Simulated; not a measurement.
```xyz
7
charge 0, multiplicity 1
C    -0.7122    0.5230   -0.2855
Al    0.8573   -0.5071    0.1962
Cl    0.6965   -2.0092    1.6620
H    -0.5388    1.5903   -0.1124
H    -1.5984    0.2257    0.2777
H    -0.9744    0.3928   -1.5573
H     2.2896   -0.3064   -0.4368
```

Geometry: moved along internal coordinates away from the minimum.

What structure does this define?

The molecule is CH4AlCl. As SMILES it reads `[CH3][AlH][Cl]`. Coordination: 1 C tetrahedral; 1 Al trigonal planar.

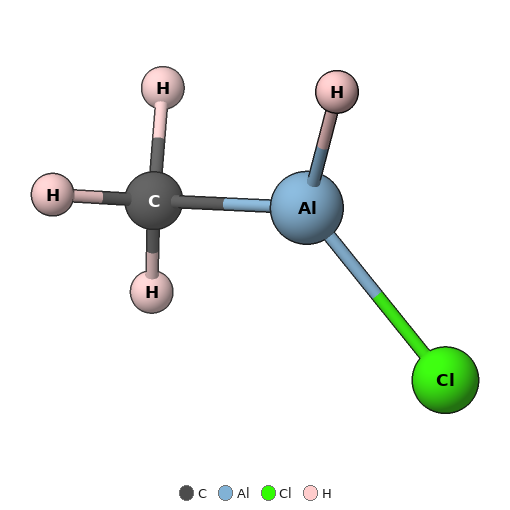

Figure made from data computed with an electronic-structure code.

Timing: the PBE0-D4/def2-TZVPP run behind this (7 atoms in its input) took 2 s on 2 threads (processor not recorded). The program was a development build.
